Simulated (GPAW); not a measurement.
# Foreign atoms in a relaxed Ag chain: which ones block the current?

One atom thick, a chain of Ag offers 1 channel a spin at the Fermi level. How much of the current survives when a foreign atom sits in the chain or at its side?

How it was computed: GPAW 26.7.0 in a basis of numerical atomic orbitals with PAW setups; lead and junction are solved self-consistently in repeated cells 9 Å or more across, their Hamiltonian and overlap matrices go into Green's functions with semi-infinite leads (ASE), and T is the Landauer transmission at zero bias, at the junction cell's Fermi level, for one spin or as the mean of both where a run is spin-polarised. Basis dzp and PBE unless a column says otherwise. The atoms between the held lead ends were first relaxed in the dzp basis, within the symmetry of the start (GPAW, PBE, forces under 0.05 eV/Å; an orbital basis tends to overbind); the leads kept an estimated spacing and the cell its length.

Results:

| atom | place | T, dzp | T↑ | T↓ | T, minimal basis |
| --- | --- | --- | --- | --- | --- |
| Co | two in line | 0.986 | 0.979 | 0.993 | 0.983 |
| Mg | in line, replacing one chain atom | 0.969 | - | - | 0.972 |
| Mg | two in line | 0.952 | - | - | 0.965 |
| C | in line, replacing one chain atom | 0.704 | - | - | 0.695 |
| P | in line, replacing one chain atom | 0.588 | - | - | 0.566 |
| C | two in line | 0.203 | - | - | 0.233 |
| Zn | beside one bond | 0.0244 | - | - | 0.0282 |

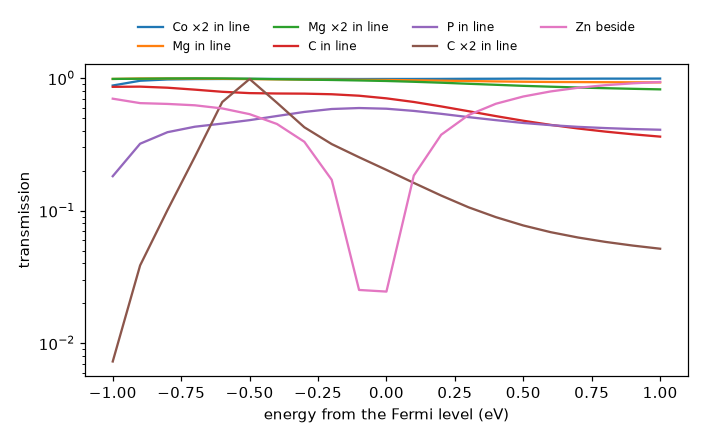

Transmission near the Fermi level for the first 7 junctions of the table, dzp basis.

What this shows: T at the Fermi level runs from 0.986 (Co ×2 in line) down to 0.0244 (Zn beside), against 1 open channel a spin in the clean chain. The minimal basis misses the dzp value by a median factor of 1.01 and by 1.2 at worst, to be set beside the factor of 40.4 between the ends of the table.

Caveats: An evenly spaced straight chain is an idealisation of an electrode: free chains dimerise or zigzag, and their density of states has sharper edges than a bulk metal's. Once the lead is aligned to the junction's end layer, its own Fermi level lies within 0.01 eV of the zero used here in the dzp runs. Only 1 of the runs were spin-polarised; the others may miss a magnetic state. Spin-polarised runs started from parallel moments; another order may lie lower. Element, place and number of foreign atoms change together from row to row, so the order can't be credited to the element alone. T at one energy can sit on the flank of a resonance and move with small shifts of the Fermi level. Junctions whose dzp lead is shut at the Fermi level or whose end layer misses the lead by over 0.25 eV were left out, as were H in line (its neighbours overlap directly) and, where atoms were relaxed, moves over 0.6 Å, which change the site.

Measured cost of this study's runs, whether or not they are used above (GPAW, transmission, k-mesh 1×1×2, transverse mesh 1×1), on shared hosts:

| level | formula | atoms | basis | hardware | wall time |
| --- | --- | --- | --- | --- | --- |
| PBE, LCAO, spin-polarised | CoAg7 | 16 | dzp | 1 thread of Arm Neoverse V1 | 5.4 min |
| PBE, LCAO, spin-polarised | CoAg7 | 16 | sz(dzp) | 1 thread of Arm Neoverse V1 | 2.4 min |
| PBE, LCAO | MgAg14 | 15 | dzp | 1 thread of Arm Neoverse V1 | 3.3 min |
| PBE, LCAO | MgAg14 | 15 | sz(dzp) | 1 thread of Arm Neoverse V1 | 85 s |
| PBE, LCAO | MgAg7 | 16 | dzp | 1 thread of Arm Neoverse V1 | 1.9 min |
| PBE, LCAO | MgAg7 | 16 | sz(dzp) | 1 thread of Arm Neoverse V1 | 46 s |
| PBE, LCAO | Ag14C | 15 | dzp | 1 thread of Arm Neoverse V2 | 1.8 min |
| PBE, LCAO | Ag14C | 15 | sz(dzp) | 1 thread of Arm Neoverse V2 | 44 s |
| PBE, LCAO | Ag14P | 15 | dzp | 1 thread of Arm Neoverse V2 | 1.8 min |
| PBE, LCAO | Ag14P | 15 | sz(dzp) | 1 thread of Arm Neoverse V2 | 62 s |
| PBE, LCAO | Ag7C | 16 | dzp | 1 thread of Arm Neoverse V1 | 2.2 min |
| PBE, LCAO | Ag7C | 16 | sz(dzp) | 1 thread of Arm Neoverse V1 | 54 s |
| PBE, LCAO | ZnAg14 | 15 | dzp | 1 thread of Arm Neoverse V2 | 1.7 min |
| PBE, LCAO | ZnAg14 | 15 | sz(dzp) | 1 thread of Arm Neoverse V2 | 39 s |
